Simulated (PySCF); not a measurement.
# CH3FSSn (SMILES C[S][Sn][F]) at 3 levels

Wanted: a comparison of 3 runs (M06-2X/def2-SVP, PBE0/def2-SVP, CCSD(T)/3-21G) of CH3FSSn. The job is set up through a Python script.

The calculation is run with PySCF 2.14.0.

## Step 1: The structure to begin with

The species is CH3FSSn (7 atoms), meant as a singlet with charge 0. As SMILES, `C[S][Sn][F]`. The shape is that of a PBE0-D4/def2-TZVP optimisation. This is one conformer, not always the lowest.

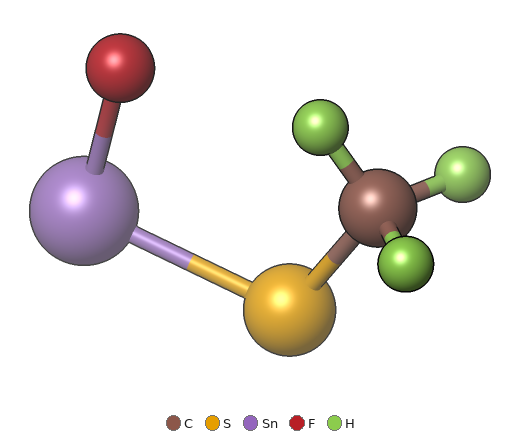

The structure, seen from a chosen angle (carbon brown, sulfur amber, tin purple, fluorine red, hydrogen green).

## Step 2: Energy and forces at M06-2X/def2-SVP (core potential) (run 1)

The input, input.xyz:

```xyz
7
CH3FSSn
C     -0.828400    -0.052500     0.403600
S     -0.179200    -1.250600    -0.797100
Sn     2.017000    -0.434900    -1.369300
F      1.955600     1.137900    -0.208200
H     -0.105300     0.739000     0.594100
H     -1.746700     0.374000     0.001500
H     -1.051800    -0.580800     1.329800
```

The input, input.py:

```python
import pyscf.grad
from pyscf import gto, dft

molecule = gto.Mole()
molecule.atom = 'input.xyz'
molecule.basis = 'def2-svp'
molecule.ecp = {'Sn': 'def2-svp'}
molecule.charge = 0
molecule.verbose = 3
molecule.max_memory = 1860
molecule.build()

mf = dft.RKS(molecule, xc='m06-2x')
mf.conv_tol = 1e-10
mf.grids.level = 5
mf.kernel()
if not mf.converged:
    mf = mf.newton().run(mf.mo_coeff, mf.mo_occ)

e_tot = mf.e_tot
print('Final energy', e_tot)
grad = mf.Gradients().kernel()
mf.analyze()
```

Launch:

```sh
$ OMP_NUM_THREADS=1 python input.py
```

Output:

```text
converged SCF energy = -751.938404355795
[... 21 lines left out ...]
MO #10  energy= -3.66190510843929  occ= 2
[... 10 lines left out ...]
MO #21  energy= -0.501582780433896 occ= 2
[... 10 lines left out ...]
MO #32  energy= 0.113683200171166  occ= 0
[... 10 lines left out ...]
MO #43  energy= 0.444185005508471  occ= 0
[... 10 lines left out ...]
MO #54  energy= 0.793157488296061  occ= 0
[... 10 lines left out ...]
MO #65  energy= 1.48543954982481   occ= 0
[... 10 lines left out ...]
MO #76  energy= 2.71939687550289   occ= 0
[... 10 lines left out ...]
MO #87  energy= 51.6823092249336   occ= 0
[... 8 lines left out ...]
Dipole moment(X, Y, Z, Debye):  0.57401, -0.62939, -0.75566
```

Run time: 46 s. Hardware: 1 thread of Intel Xeon at 2.70GHz, shared host; peak memory 0.89 GiB.

## Step 3: Energy and gradient at PBE0/def2-SVP (core potential) (run 2)

The input, calc.py:

```python
import pyscf.grad
from pyscf import gto, dft

mol = gto.Mole()
mol.atom = '''
C       -0.828400      -0.052500       0.403600
S       -0.179200      -1.250600      -0.797100
Sn       2.017000      -0.434900      -1.369300
F        1.955600       1.137900      -0.208200
H       -0.105300       0.739000       0.594100
H       -1.746700       0.374000       0.001500
H       -1.051800      -0.580800       1.329800
'''
mol.max_memory = 1860
mol.charge = 0
mol.ecp = {'Sn': 'def2-svp'}
mol.verbose = 4
mol.basis = 'def2-svp'
mol.build()

ks = dft.RKS(mol, xc='pbe0')
ks.grids.level = 5
ks.conv_tol = 1e-10
ks.kernel()
if not ks.converged:
    ks = ks.newton().run(ks.mo_coeff, ks.mo_occ)

etot = ks.e_tot
print('Final energy', etot)
grad = ks.Gradients().kernel()
dip = ks.dip_moment()
pop, q = ks.mulliken_pop()
```

Launch:

```sh
$ OMP_NUM_THREADS=1 python calc.py
```

Output:

```text
PySCF version 2.14.0

[... 82 lines left out ...]
converged SCF energy = -751.80304287542
Final energy -751.8030428754201
[... 14 lines left out ...]
Dipole moment(X, Y, Z, Debye):  0.45640, -0.59832, -0.67130
[... 95 lines left out ...]
charge of    6H =      0.09117
```

Wall time 31 s (1 thread of Intel Xeon at 2.70GHz, shared host); peak memory 0.85 GiB.

## Step 4: The energy at CCSD(T)/3-21G (run 3)

The input, calc.py:

```python
from pyscf import gto, cc

system = gto.M(
    atom=[
    ('C', (-0.828400, -0.052500, 0.403600)),
    ('S', (-0.179200, -1.250600, -0.797100)),
    ('Sn', (2.017000, -0.434900, -1.369300)),
    ('F', (1.955600, 1.137900, -0.208200)),
    ('H', (-0.105300, 0.739000, 0.594100)),
    ('H', (-1.746700, 0.374000, 0.001500)),
    ('H', (-1.051800, -0.580800, 1.329800)),
],
    basis='3-21g',
    spin=0,
    verbose=3,
    max_memory=1860,
)

mf = system.RHF()
mf.conv_tol = 1e-10
mf.kernel()
if not mf.converged:
    mf = mf.newton().run(mf.mo_coeff, mf.mo_occ)

mycc = cc.CCSD(mf, frozen=25)
mycc.kernel()
e_t = mycc.ccsd_t()
energy = mycc.e_tot + e_t
print('E(%s) = %.9f' % ('CCSD(T)', energy))
mf.analyze()
```

Launch:

```sh
$ OMP_NUM_THREADS=1 python calc.py
```

Output:

```text
converged SCF energy = -6530.21924840483
[... 7 lines left out ...]
MO #4   energy= -145.403526817861  occ= 2
[... 7 lines left out ...]
MO #12  energy= -19.1089827412005  occ= 2
[... 7 lines left out ...]
MO #20  energy= -6.56515365269985  occ= 2
[... 7 lines left out ...]
MO #28  energy= -1.4482476532623   occ= 2
[... 7 lines left out ...]
MO #36  energy= -0.588886370763755 occ= 2
[... 7 lines left out ...]
MO #44  energy= 0.086709017457014  occ= 0
[... 7 lines left out ...]
MO #52  energy= 0.402463967956944  occ= 0
[... 7 lines left out ...]
MO #60  energy= 1.03307676292712   occ= 0
[... 7 lines left out ...]
MO #68  energy= 3.64555422908516   occ= 0
[... 8 lines left out ...]
Dipole moment(X, Y, Z, Debye):  1.45334,  0.22043, -0.60936
```

It took 4.8 s on 1 thread of Intel Xeon at 2.70GHz, shared host; peak memory 0.18 GiB.

## Step 5: All runs side by side

| run | level | task | core potential | energy (Eh) | dipole moment (D) of the reference | HOMO energy (eV) | LUMO energy (eV) | wall time |
| --- | --- | --- | --- | --- | --- | --- | --- | --- |
| 1 | M06-2X/def2-SVP (core potential) | gradient | def2-svp | -751.938404 | 1.14 | -8.12 | -1.48 | 46 s |
| 2 | PBE0/def2-SVP (core potential) | gradient | def2-svp | -751.803043 | 1.01 | -7.09 | -2.31 | 31 s |
| 3 | CCSD(T)/3-21G | energy | – | -6530.561707 | 1.59 | -9.28 | 0.14 | 4.8 s |

## Step 6: Outcome

| quantity | value |
| --- | --- |
| run 3: total energy | -6530.56171 Eh |
| run 3: dipole moment (Hartree–Fock density) | 1.59 D |
| run 3: HOMO energy (Hartree–Fock orbitals) | -9.28 eV |
| run 3: LUMO energy (Hartree–Fock orbitals) | 0.14 eV |
| run 3: HOMO–LUMO gap (Hartree–Fock orbitals) | 9.41 eV |
| run 3: correlation energy (25 core orbitals frozen) | -342.5 mEh |
| run 3: (T) correction | -8.08 mEh |
| run 3: T1 diagnostic | 0.016 |

What this shows: Totals of different functionals can't be ranked against each other. Some runs of one species differ in core potentials or relativity; totals across that change don't compare. In run 3 relativity is left out where basis or elements ask for it. All runs together took 82 s, the longest 46 s.
